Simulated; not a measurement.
AlF$_{2}$H

```xyz
4

Al    0.3735    0.0000    0.2556
H     0.3184    0.0000    1.8170
F     1.8170    0.0000   -0.5535
F    -1.0093    0.0000   -0.6532
```

Computed with an electronic-structure code, RKS PBE0/def2-SVP.

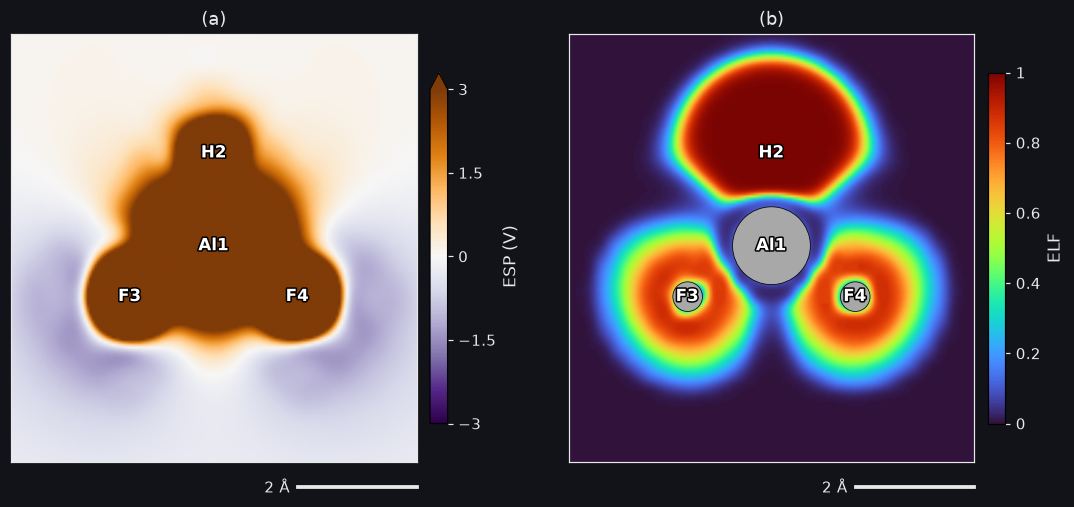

Figure 1. (a) electrostatic potential; (b) ELF on the molecular plane. Grey discs cover the atomic cores in the ELF map.

### Interpret the plot.

Atoms in the plane: Al, H and F.
Al–F (1.65 Å): the ELF peaks at about 0.85 in the valence shell of F, 0.6 Å from its nucleus, and is about 0.30 at the midpoint.
Al–H (1.56 Å): the ELF climbs to about 1 towards the hydrogen.
The ELF also peaks beside F3 and F4, away from the bonds: lone-pair regions.
In this plane, outside the dense part of the molecule, the potential is most negative (−1.5 V) near F3 and F4.

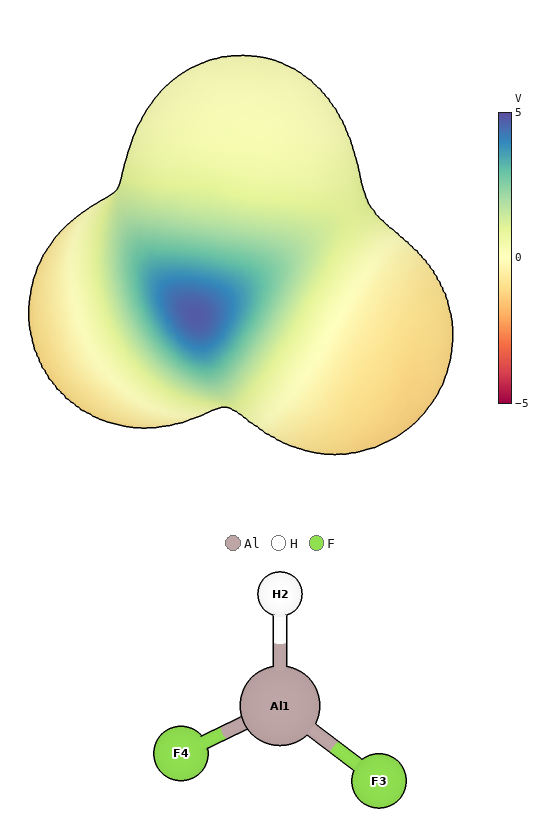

Figure 2. The electrostatic potential painted on the density surface at 0.002 e/bohr³, seen at a tilt; red is negative and blue positive. The bare structure is drawn below in the same view.

### Describe the electrostatic potential map.

The most negative region (about −1.3 V) lies over F3 and F4, the most positive (about +4.7 V) over Al1.

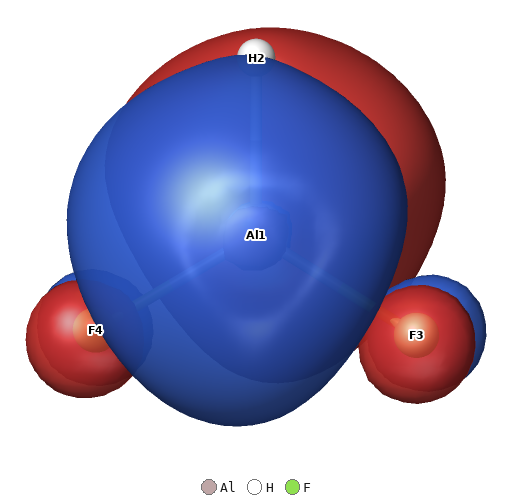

Figure 3. The LUMO at ±0.1 Å⁻³ᐟ² (red and blue are the two phases), seen across its widest extent.

### Where does this orbital lie, and at what energy?

By Hirshfeld shares it lies mainly on Al1 (about 80 %), F3 (about 5 %), F4 (about 5 %) and H2 (about 5 %); it changes sign across the molecular plane (π type). Its energy is −0.71 eV.

Timing: the PBE0/def2-SVP relaxation behind this (4 atoms in its input) took 5.8 s of wall time on one thread of Arm Neoverse V2, with a peak memory of 0.1 GiB. Command: `dft run input.yaml --threads 1 --pin off --max-ram 2048MiB --backend cpu --events-out ev --progress --plain --runs-dir out`. The host was shared, so the time is rough. The program was a development build.
